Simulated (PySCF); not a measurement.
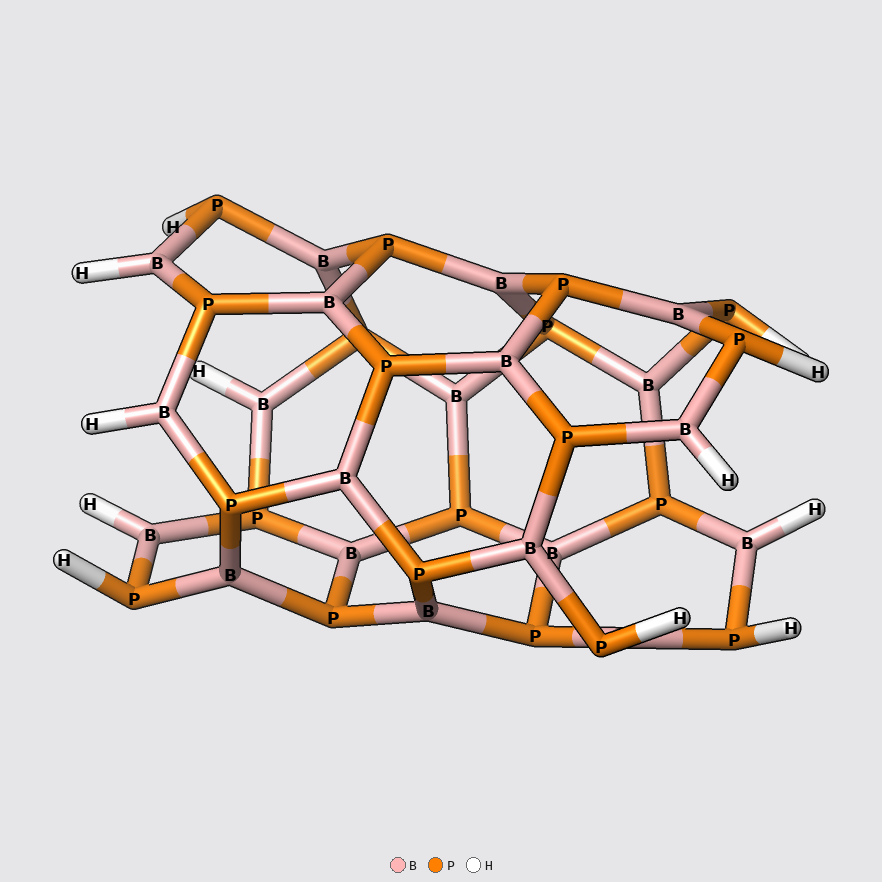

The computed structure is the end point of a GFN2-xTB optimisation. No frequency run is at hand to confirm it as a minimum. Properties computed with PBE0/6-31G*, gas phase (PySCF 2.14.0). Excitations: vertical, Tamm–Dancoff approximation.

### Estimate the brightest of the 6 lowest singlets.

2.65 eV.

### Estimate the dipole moment.

0.97 D.

### Estimate the HOMO–LUMO gap.

2.78 eV.

### Estimate the HOMO energy (Kohn–Sham orbital).

−6.20 eV.

The geometry is semi-empirical. Around B, P such bond lengths and angles can be off by a tenth of an ångström or more and by several degrees, and values that hang on the shape move with them.

Run time: the PySCF run behind this (52 atoms in its input) needed 9.4 min of wall time on 4 threads of Arm Neoverse V1, with a peak memory of 3.8 GiB. The host was shared with other jobs, which can slow a run.
